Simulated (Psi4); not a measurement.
**HSE06/aug-cc-pVTZ run of GeS (germanium sulfide)**

Aim: the vertical electron affinity of GeS (germanium sulfide) at HSE06/aug-cc-pVTZ, from 2 runs. 

Program for the calculation: Psi4 1.11.

### Step 1. The molecule

GeS has 2 atoms, charge 0, and is taken as a singlet. As SMILES, `[S+]#[Ge-]`. The bond length is the measured one.

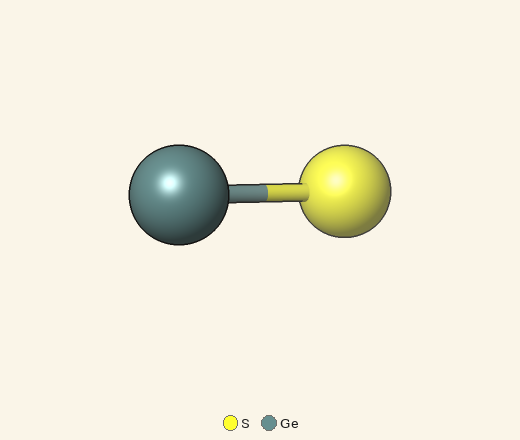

Viewed from a chosen angle; sulfur yellow, germanium teal.

### Step 2. A single-point energy at HSE06/aug-cc-pVTZ

Input file input.inp:

```
memory 1600 MB

molecule system {
  0 1
  S
  Ge 1 r2

  r2 = 2.012086
  symmetry c1
  no_reorient
  no_com
}

set globals {
  puream               true
  e_convergence        1e-09
  d_convergence        1e-08
  scf_type             pk
  dft_radial_points    99
  dft_spherical_points 590
}

E, wfn = energy("hse06/aug-cc-pVTZ", return_wfn=True)
```

Run with:

```
$ psi4 -i input.inp -o input.out -n 1
```

input.out:

```text
[...]
  Running in c1 symmetry.
[...]
  Nuclear repulsion =  134.655641887593276
[...]
  Multiplicity = 1
[...]
  Nalpha       = 24
  Nbeta        = 24
[...]
    Number of basis functions: 109
[...]
   @RKS iter   1: -2473.54287503967771   -2.17275e+00   2.03481e-02 DIIS/ADIIS
[...]
   @RKS iter  11: -2474.89473438369669   -1.31877e-11   4.96974e-09 DIIS
[...]
    Orbital Energies [Eh]
    ---------------------
    Doubly Occupied:
       1A   -399.135638     2A    -89.035471     3A    -49.944571
       4A    -44.418300     5A    -44.418300     6A    -44.415404
       7A     -7.985932     8A     -6.306495     9A     -5.918194
      10A     -5.918194    11A     -5.918086    12A     -4.459337
      13A     -4.459337    14A     -4.451048    15A     -1.254880
      16A     -1.254880    17A     -1.249497    18A     -1.248367
      19A     -1.248367    20A     -0.707828    21A     -0.454530
      22A     -0.279416    23A     -0.279416    24A     -0.278250
[...]
  @RKS Final Energy: -2474.89473438369669
   => Energetics <=
    Nuclear Repulsion Energy =            134.6556418875932764
    One-Electron Energy =               -3712.9318588491751143
    Two-Electron Energy =                1182.8277973509739240
    DFT Exchange-Correlation Energy =     -79.4463147730895116
    Empirical Dispersion Energy =           0.0000000000000000
    VV10 Nonlocal Energy =                  0.0000000000000000
    Total Energy =                      -2474.8947343836971413
[...]
 Multipole Moments:
 ------------------------------------------------------------------------------------
     Multipole            Electronic (a.u.)      Nuclear  (a.u.)        Total (a.u.)
 ------------------------------------------------------------------------------------
 L = 1.  Multiply by 2.5417464519 to convert [e a0] to [Debye]
 Dipole X            :          0.0000000            0.0000000            0.0000000
 Dipole Y            :          0.0000000            0.0000000            0.0000000
 Dipole Z            :          6.5939944           -5.7319003            0.8620940
 Magnitude           :                                                    0.8620940
[...]
```

Wall time 55 s (1 thread of Intel Xeon 6975P-C (Granite Rapids), shared host); peak memory 1.5 GiB.

### Step 3. The doublet anion: energy and forces at UHSE06/aug-cc-pVTZ

Input file run.py:

```python
import psi4

psi4.set_memory('1600 MB')
psi4.set_num_threads(1)
psi4.core.set_output_file('psi4.out', False)

molecule = psi4.geometry("""
-1 2
S      0.000000     0.000000     0.000000
Ge     0.000000     0.000000     2.012086
units angstrom
symmetry c1
""")

psi4.set_options({
    'basis': 'aug-cc-pVTZ',
    'reference': 'uks',
    'puream': True,
    'e_convergence': 1e-09,
    'd_convergence': 1e-08,
    'scf_type': 'pk',
    'dft_radial_points': 99,
    'dft_spherical_points': 590,
    'maxiter': 100,
})

energy_value, wavefunction = psi4.gradient('HSE06', molecule=molecule, return_wfn=True)
psi4.oeprop(wavefunction, 'WIBERG_LOWDIN_INDICES', 'MULLIKEN_CHARGES', 'DIPOLE')
print('gradient / Eh bohr^-1')
print(energy_value.np.round(6))
print(f'energy = {wavefunction.energy():.10f} Eh')
```

Run with:

```
$ python run.py
```

psi4.out, shortened:

```text
[...]
  Running in c1 symmetry.
[...]
  Nuclear repulsion =  134.655641887593276
[...]
  Multiplicity = 2
[...]
  Nalpha       = 25
  Nbeta        = 24
[...]
    Number of basis functions: 109
[...]
   @UKS iter   1: -2473.33205765627463   -1.96193e+00   2.10656e-02 DIIS/ADIIS
[...]
   @UKS iter  15: -2474.91647326020166   -1.40972e-11   3.80510e-09 DIIS
[...]
   @S^2 Observed:                7.542897056E-01
[...]
  @UKS Final Energy: -2474.91647326020166
   => Energetics <=
    Nuclear Repulsion Energy =            134.6556418875932764
    One-Electron Energy =               -3723.7596237239476977
    Two-Electron Energy =                1193.8073103220808662
    DFT Exchange-Correlation Energy =     -79.6198017459282994
    Empirical Dispersion Energy =           0.0000000000000000
    VV10 Nonlocal Energy =                  0.0000000000000000
    Total Energy =                      -2474.9164732602016556
  UHF NO Occupations:
  HONO-2 :   23  A 1.9993957
  HONO-1 :   24  A 1.9987874
[...]
  -Total Gradient:
     Atom            X                  Y                   Z
    ------   -----------------  -----------------  -----------------
       1       -0.000000000002    -0.000000000000     0.047156283236
       2        0.000000000003     0.000000000001    -0.047182887285
[...]
 Multipole Moments:
 ------------------------------------------------------------------------------------
     Multipole            Electronic (a.u.)      Nuclear  (a.u.)        Total (a.u.)
 ------------------------------------------------------------------------------------
 L = 1.  Multiply by 2.5417464519 to convert [e a0] to [Debye]
 Dipole X            :          0.0000000            0.0000000            0.0000000
 Dipole Y            :          0.0000000            0.0000000            0.0000000
 Dipole Z            :          6.1242102           -5.7319003            0.3923099
 Magnitude           :                                                    0.3923099
[...]
  Mulliken Charges: (a.u.)
   Center  Symbol    Alpha    Beta     Spin     Total
       1     S     8.29115  8.22520  0.06595 -0.51635
       2    GE    16.70885 15.77480  0.93405 -0.48365
   Total alpha = 25.00000, Total beta = 24.00000, Total charge = -1.00000
  Wiberg Bond Indices using Orthogonal Lowdin Orbitals:
  Total Bond Index:
  Irrep: 1 Size: 2 x 2
                 1                   2
[...]
```

On the terminal:

```text
gradient / Eh bohr^-1
[[-0.       -0.        0.047156]
 [ 0.        0.       -0.047183]]
energy = -2474.9164732602 Eh
```

It took 3.7 min on 1 thread of Intel Xeon 6975P-C (Granite Rapids), shared host; peak memory 1.5 GiB.

### Step 4. What came out

At HSE06/aug-cc-pVTZ:

| quantity | value |
| --- | --- |
| singlet GeS: total energy | -2474.89473 Eh |
| singlet GeS: dipole moment | 2.19 D |
| singlet GeS: HOMO energy | -7.57 eV |
| singlet GeS: LUMO energy | -2.81 eV |
| singlet GeS: HOMO–LUMO gap | 4.76 eV |
| doublet anion: total energy | -2474.91647 Eh |
| doublet anion: HOMO energy (highest over α and β) | 1.51 eV |
| doublet anion: LUMO energy (lowest over α and β) | 2.34 eV |
| doublet anion: ⟨S²⟩ | 0.754 |
| doublet anion: largest force on an atom | 2.426 eV/Å |
| vertical electron affinity (to the doublet anion) | 0.592 eV |

In words: At fixed nuclei the extra electron is bound by 0.59 eV (13.6 kcal/mol). The HOMO (doublet anion) lies at positive energy, 1.51 eV, from the functional's self-interaction, a short basis or an electron that isn't bound; only total energies against the neutral tell.
